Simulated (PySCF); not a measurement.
Run report: KNa, frequency calculation

- system: KNa (Sodium Potassium), SMILES [Na][K]
- method: B3LYP/pcSseg-2 displacements along normal modes, gas phase (PySCF 2.14.0)

The input sets isotopic masses.

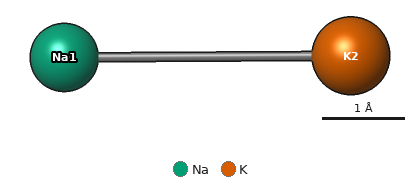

*The structure (ball-and-stick view, seen on its broad side; atoms are numbered from 1 in the order of the input). Sticks mark near contacts.*

Bond lengths as drawn: K–Na 3.50 Å.

## Input
```
{"job": {"xc": "B3LYP", "basis": "pcSseg-2", "grid": 2, "temperatures": [350, 1000], "kind": "vib", "mass_numbers": [23, 39]}, "charge": 0, "multiplicity": 1}
Na     1.757707    -0.012126    -0.010694
K     -1.746679     0.017199    -0.045900
```

The first line tells a small driver script what to run in PySCF; the rest is the geometry in Å.

Run on 1 CPU thread, shared host.

Launched with:
```bash
OMP_NUM_THREADS=1 python <driver script> task.json out
```

## Output
```
mode    cm-1    km/mol   phi_rrr   E(+)/cm-1  E(-)/cm-1
  1    122.54     0.59     -29.1      21.02      23.12
```

## Key numbers

- outcome: converged
- wavenumbers, lowest and highest: 123 cm⁻¹
- wall time: 3.3 s
- peak memory: 0.45 GiB

Hardware: one thread of Arm Neoverse V1. The machine was shared with other jobs.
